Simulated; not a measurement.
## Run report: AlBSiH4O, molecular dynamics (part 3 of 3)

AlBSiH4O; RKS B3LYP/def2-SVP. It belongs to a series of runs on one base structure; here: dynamics from the highest image of the converged band.

Geometry of the input (Å):
```
B  0.1625  -0.0374  -1.0986
Al -0.1537  1.0452  0.7643
O  -0.2354  -0.4306  1.7235
Si 0.0104  -1.2830  0.2785
H  0.0954  1.2074  -0.9798
H  -0.2802  2.5323  1.2225
H  0.3423  -0.2749  -2.2607
H  0.0588  -2.7590  0.3502
```

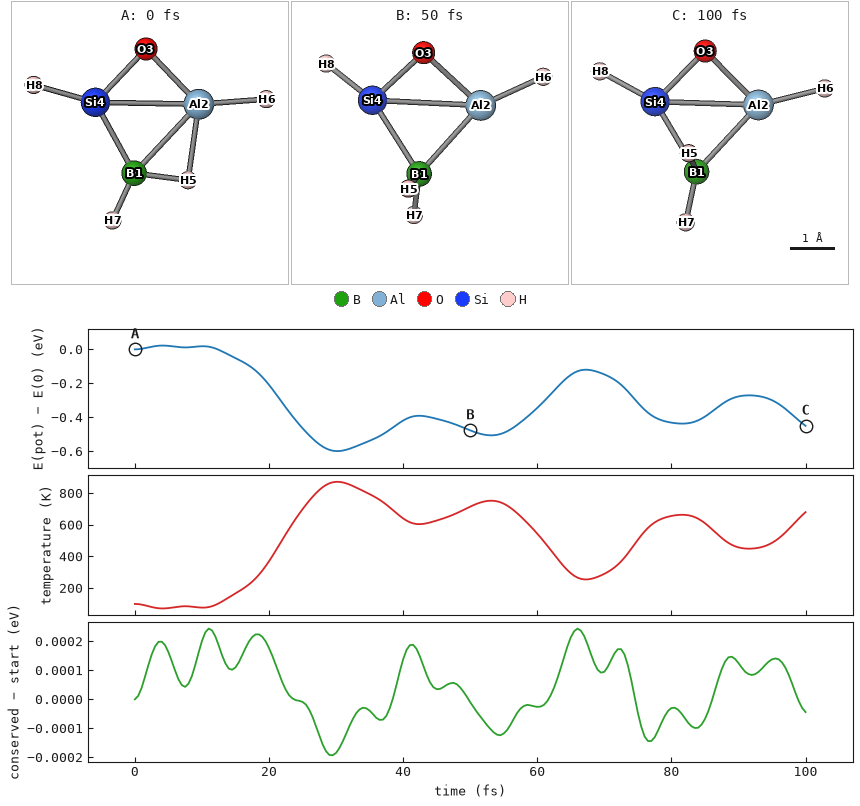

Figure 1. Frames of the molecular dynamics (ball-and-stick, seen on its broad side) above the curves, on which the letters mark them. The trajectory kept here has 201 frames over 100 fs. The temperature starts at 100 K, ranges from 71 to 872 K and averages 528 K over the second half. The potential energy ends 0.450 eV below its first value. The conserved quantity stays within 0.00044 eV. After an unweighted best fit of the last frame on the first, the root-mean-square displacement is 0.68 Å, and H5 has moved furthest (1.58 Å).

```
Total energy: -17257.46568488 eV, -634.2001663888 hartree
Atom 0 at     0.217388     0.031278    -1.048741 Å, force     0.488860    -0.114524     0.161822 eV/Å
Atom 1 at    -0.298542     1.046920     0.724087 Å, force     0.540779     1.430522     0.068104 eV/Å
Atom 2 at     0.001840    -0.416566     1.701580 Å, force    -0.156980    -0.306361    -0.409095 eV/Å
Atom 3 at    -0.023899    -1.280051     0.276254 Å, force    -0.692624    -1.516249     0.350355 eV/Å
Atom 4 at     1.368894    -0.177405    -0.494843 Å, force     0.010510     0.523682    -0.273639 eV/Å
Atom 5 at    -0.529320     2.439820     1.427350 Å, force    -0.242103    -0.004044     0.050663 eV/Å
Atom 6 at     0.263855     0.055929    -2.247333 Å, force    -0.180442    -0.005740     0.046719 eV/Å
Atom 7 at    -0.409271    -2.700879     0.600842 Å, force     0.232001    -0.007286     0.005072 eV/Å
Dipole moment:    -0.133535    -0.177170     0.025092 e Å
```

Trajectory as extended XYZ (Å, eV, eV/Å), 13 of the 201 frames kept, from step=0 to step=200
```
8
Properties=species:S:1:pos:R:3:forces:R:3 step=0 time_fs=0.0 energy=-17257.01548 temperature=100.0
B     0.1625   -0.0374   -1.0986    0.0000   0.0000   0.0001
Al   -0.1537    1.0452    0.7643    0.0000   0.0000   0.0000
O    -0.2354   -0.4306    1.7235    0.0000   0.0000   0.0000
Si    0.0104   -1.2830    0.2785    0.0000   0.0000   0.0000
H     0.0954    1.2074   -0.9798    0.0000   0.0000  -0.0001
H    -0.2802    2.5323    1.2225    0.0000   0.0000   0.0000
H     0.3423   -0.2749   -2.2607    0.0000   0.0000   0.0000
H     0.0588   -2.7590    0.3502    0.0000   0.0000   0.0000
8
Properties=species:S:1:pos:R:3:forces:R:3 step=17 time_fs=8.5 energy=-17257.00202 temperature=82.8
B     0.1674   -0.0170   -1.0808   -0.0964  -0.3298   0.1270
Al   -0.1654    1.0628    0.7530   -0.2039  -0.6317   0.2235
O    -0.2272   -0.4487    1.7209    0.1074   0.4446  -0.0080
Si    0.0146   -1.3003    0.2855    0.0718   0.8296  -0.2533
H     0.1933    1.2217   -0.9637    0.2178   0.0537   0.0548
H    -0.2060    2.5659    1.1797   -0.0343  -0.0490   0.0815
H     0.2635   -0.2372   -2.2467   -0.0109  -0.0773  -0.2367
H    -0.0245   -2.7658    0.3218   -0.0514  -0.2400   0.0112
8
Properties=species:S:1:pos:R:3:forces:R:3 step=33 time_fs=16.5 energy=-17257.09834 temperature=207.1
B     0.1678   -0.0126   -1.0688   -0.0387   0.0656  -0.5032
Al   -0.1815    1.0663    0.7472   -0.5587  -0.5592   0.1583
O    -0.2150   -0.4500    1.7184    0.2885   0.3772   0.0286
Si    0.0204   -1.3036    0.2875    0.1466   0.0088  -0.1270
H     0.4258    1.2170   -0.9206    0.4200  -0.3806   0.0495
H    -0.1543    2.5668    1.1879   -0.0459  -0.0396   0.1203
H     0.1692   -0.2238   -2.2611   -0.1008   0.0322   0.2368
H    -0.1416   -2.8041    0.2981   -0.1110   0.4956   0.0367
8
Properties=species:S:1:pos:R:3:forces:R:3 step=50 time_fs=25.0 energy=-17257.47973 temperature=698.6
B     0.1679   -0.0039   -1.0725    0.3774   0.5866  -0.0041
Al   -0.2120    1.0576    0.7437   -0.5822   0.1892  -0.3403
O    -0.1895   -0.4374    1.7163    0.5282  -0.1595  -0.0715
Si    0.0301   -1.3010    0.2866    0.1129   0.2905   0.1120
H     0.9219    1.0010   -0.8349    0.0356  -0.5235   0.0138
H    -0.1317    2.5367    1.2688   -0.0698  -0.0416   0.0817
H     0.0031   -0.2036   -2.2468   -0.0667   0.1281   0.0364
H    -0.3533   -2.7117    0.3070   -0.3354  -0.4697   0.1720
8
Properties=species:S:1:pos:R:3:forces:R:3 step=67 time_fs=33.5 energy=-17257.57813 temperature=825.4
B     0.1958    0.0399   -1.0757    1.0779   0.1395   0.6065
Al   -0.2559    1.0537    0.7331    0.0863   0.8180  -0.1016
O    -0.1418   -0.4304    1.7109    0.5541  -0.3639  -0.2210
Si    0.0378   -1.3014    0.2884   -1.4253  -1.2827   0.2334
H     1.3851    0.4428   -0.7794   -0.7517   0.0894  -0.4548
H    -0.1650    2.4793    1.4092   -0.2134  -0.0203   0.0180
H    -0.1810   -0.1024   -2.2029    0.1855   0.1082  -0.1683
H    -0.6934   -2.6619    0.4197    0.4867   0.5117   0.0878
8
Properties=species:S:1:pos:R:3:forces:R:3 step=83 time_fs=41.5 energy=-17257.40994 temperature=608.9
B     0.2703    0.0867   -1.0588    0.0341  -0.7125  -0.2582
Al   -0.2953    1.0672    0.7212    0.8538   0.7016   0.5177
O    -0.0756   -0.4363    1.6977    0.3146   0.0409  -0.2157
Si    0.0178   -1.3220    0.2946   -1.2734   0.1026   0.0255
H     1.4934   -0.0231   -0.9564    0.1386   0.8400  -0.1457
H    -0.3281    2.4221    1.5517   -0.3448  -0.0481  -0.1138
H    -0.2339    0.0609   -2.1651    0.2483  -0.1136   0.1584
H    -0.8252   -2.4987    0.5910    0.0289  -0.8109   0.0317
8
Properties=species:S:1:pos:R:3:forces:R:3 step=100 time_fs=50.0 energy=-17257.49227 temperature=714.8
B     0.3642    0.0971   -1.0478   -0.3467  -0.4409  -0.4755
Al   -0.3165    1.0977    0.7202    1.0657   0.1226   0.5791
O     0.0062   -0.4410    1.6750   -0.3121   0.3245  -0.0575
Si   -0.0353   -1.3494    0.3035   -0.5970  -0.4407   0.1575
H     1.5734   -0.0113   -1.2127    0.0347   0.4484   0.4504
H    -0.7197    2.3371    1.6362   -0.1638  -0.0839  -0.2125
H    -0.1892    0.1642   -2.1203   -0.1705  -0.2264  -0.0281
H    -0.8144   -2.6183    0.7413    0.4898   0.2964  -0.4135
8
Properties=species:S:1:pos:R:3:forces:R:3 step=117 time_fs=58.5 energy=-17257.41298 temperature=612.5
B     0.4344    0.0787   -1.0631   -0.7602  -0.0240   0.0987
Al   -0.3127    1.1315    0.7330    0.3707  -0.3771   0.1343
O     0.0749   -0.4338    1.6501   -0.8226   0.0430   0.1968
Si   -0.0981   -1.3794    0.3134    1.5991   1.3034  -0.5025
H     1.6480    0.2963   -1.2026   -0.4469  -0.3454   0.4299
H    -1.1950    2.1914    1.5787    0.3189  -0.1771  -0.1996
H    -0.2104    0.1225   -2.0813    0.0209  -0.0843  -0.2041
H    -0.5887   -2.7239    0.6903   -0.2800  -0.3384   0.0465
8
Properties=species:S:1:pos:R:3:forces:R:3 step=133 time_fs=66.5 energy=-17257.13812 temperature=258.4
B     0.4440    0.0562   -1.0763   -1.7586  -0.2679   0.4329
Al   -0.2992    1.1541    0.7480   -0.1242  -1.1462  -0.4976
O     0.1087   -0.4244    1.6343   -0.8410  -0.1186   0.3775
Si   -0.1265   -1.3863    0.3136    1.8495   0.9025  -0.5087
H     1.5882    0.4186   -0.9560    0.3150  -0.4531  -0.0126
H    -1.4847    1.9712    1.4208    0.2741   0.2549   0.2245
H    -0.1884    0.0321   -2.1138    0.4332   0.1804  -0.0497
H    -0.4721   -2.8539    0.6177   -0.1479   0.6481   0.0338
8
Properties=species:S:1:pos:R:3:forces:R:3 step=150 time_fs=75.0 energy=-17257.32994 temperature=505.4
B     0.3711    0.0209   -1.0584   -0.2707  -0.0166   0.2938
Al   -0.2886    1.1510    0.7528   -0.5231  -1.1871  -0.5698
O     0.1099   -0.4188    1.6329   -0.6185  -0.0589   0.4069
Si   -0.1128   -1.3660    0.3007    1.3325   1.4065  -0.5266
H     1.5458    0.2253   -0.7030   -0.2467  -0.3043  -0.2260
H    -1.5755    1.8788    1.3714    0.4575   0.2966   0.1923
H     0.0531    0.0380   -2.2304    0.1276   0.1054   0.2394
H    -0.4825   -2.7675    0.5929   -0.2587  -0.2417   0.1900
8
Properties=species:S:1:pos:R:3:forces:R:3 step=167 time_fs=83.5 energy=-17257.44083 temperature=648.3
B     0.2748   -0.0124   -1.0279    0.7506   0.6238  -0.2483
Al   -0.2891    1.1180    0.7434   -0.1496  -0.6458  -0.2626
O     0.0847   -0.4159    1.6487   -0.3023  -0.0264   0.2819
Si   -0.0700   -1.3195    0.2779   -0.3883  -0.6175   0.5171
H     1.4369   -0.1484   -0.5575   -0.0091   0.2840  -0.0136
H    -1.3914    2.0017    1.4562    0.2501   0.3095   0.0309
H     0.3530    0.1056   -2.2140   -0.4039  -0.0949  -0.1860
H    -0.6045   -2.6875    0.6524    0.2527   0.1672  -0.1194
8
Properties=species:S:1:pos:R:3:forces:R:3 step=183 time_fs=91.5 energy=-17257.28617 temperature=449.1
B     0.2208   -0.0102   -1.0210    0.9281   0.7445  -0.8806
Al   -0.2942    1.0740    0.7296   -0.0201   0.8831   0.4952
O     0.0481   -0.4143    1.6745   -0.1634  -0.0734   0.0142
Si   -0.0351   -1.2852    0.2664   -1.1745  -1.3079   1.0349
H     1.3468   -0.3393   -0.4534    0.2300   0.5673  -0.2423
H    -1.0370    2.2688    1.5350    0.2625  -0.2717  -0.3809
H     0.4229    0.1151   -2.2019   -0.3821  -0.1310   0.0830
H    -0.6119   -2.5998    0.6649    0.3195  -0.4110  -0.1236
8
Properties=species:S:1:pos:R:3:forces:R:3 step=200 time_fs=100.0 energy=-17257.46543 temperature=680.1
B     0.2174    0.0313   -1.0487    0.4889  -0.1145   0.1618
Al   -0.2985    1.0469    0.7241    0.5408   1.4305   0.0681
O     0.0018   -0.4166    1.7016   -0.1570  -0.3064  -0.4091
Si   -0.0239   -1.2801    0.2763   -0.6926  -1.5162   0.3504
H     1.3689   -0.1774   -0.4948    0.0105   0.5237  -0.2736
H    -0.5293    2.4398    1.4273   -0.2421  -0.0040   0.0507
H     0.2639    0.0559   -2.2473   -0.1804  -0.0057   0.0467
H    -0.4093   -2.7009    0.6008    0.2320  -0.0073   0.0051
```

Results in brief

| quantity | value |
| --- | --- |
| outcome | finished |
| mean temperature over the second half | 528 K |
| trajectory | 200 steps, 100 fs |
| ensemble | nve |
| temperature in the input | 100.0 K |
| time step | 0.5 fs |
| potential energy (last step) | −17257.4657 eV |
| mean-field energy (last step) | −17257.4657 eV |
| largest force (length of the vector) (last step) | 1.703 eV/Å |
| hardware | 2 threads of Intel Xeon @ 2.50GHz (Skylake/Cascade Lake), 16 GiB of memory available, shared host |
| wall time | 6.5 min (CPU time 13 min) |
| peak memory | 0.18 GiB |

So short a trajectory is not equilibrated.
